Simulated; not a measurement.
## Single-point calculation, with input and output: CH4BrFSSi

- system: CH4BrFSSi
- method: RKS B2PLYP/def2-SVP

The geometry comes from this level: PBE0-D4/def2-TZVP.

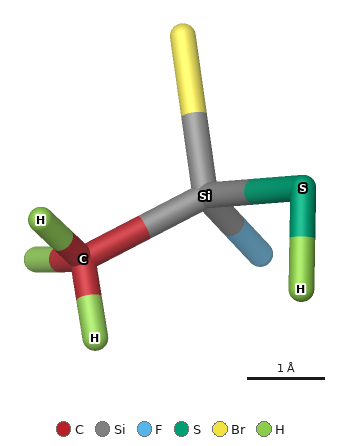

The input geometry (stick view, seen at a tilt).

**Input file**
```yaml
crystal:
  periodic: [false, false, false]
  atoms:
    - {symbol: C, position_ang: [-0.138625, -0.862369, -0.824434]}
    - {symbol: Si, position_ang: [0.497743, 0.434181, 0.322925]}
    - {symbol: F, position_ang: [1.359723, -0.292731, 1.449004]}
    - {symbol: S, position_ang: [-0.997752, 1.637409, 1.215060]}
    - {symbol: Br, position_ang: [1.827118, 1.848946, -0.727936]}
    - {symbol: H, position_ang: [0.693343, -1.431024, -1.245614]}
    - {symbol: H, position_ang: [-0.794361, -1.552566, -0.287477]}
    - {symbol: H, position_ang: [-0.703251, -0.404971, -1.638111]}
    - {symbol: H, position_ang: [-1.655439, 0.576725, 1.719584]}
basis:
  gaussian: {orbitals: def2-SVP}
hamiltonian: {xc: {name: B2PLYP}, dispersion: d4}
output: {forces: true}
```

Machine: 4 threads of Arm Neoverse V2, 23 GiB of memory available, shared host.

Launched with:
```bash
dft run in.yaml --threads 4 --pin off --events-out ev --progress --plain --max-ram 10444MiB
```

**Log**
```
Error: invalid value for `hamiltonian.dispersion`: no damping is tabulated for this functional; type it, or the functional that lends it
```

**Outcome**

| quantity | value |
| --- | --- |
| outcome | refused by the program |

**Diagnosis**

This input holds a deliberate fault: damping. The program refused the input: “invalid value for `hamiltonian.dispersion`: no damping is tabulated for this functional; type it, or the functional that lends it”

Cost: the run behind this (9 atoms in its input) lasted 0.05 s of wall time on 4 threads of Arm Neoverse V2. The machine was shared, so the time is rough. The program was a development build.
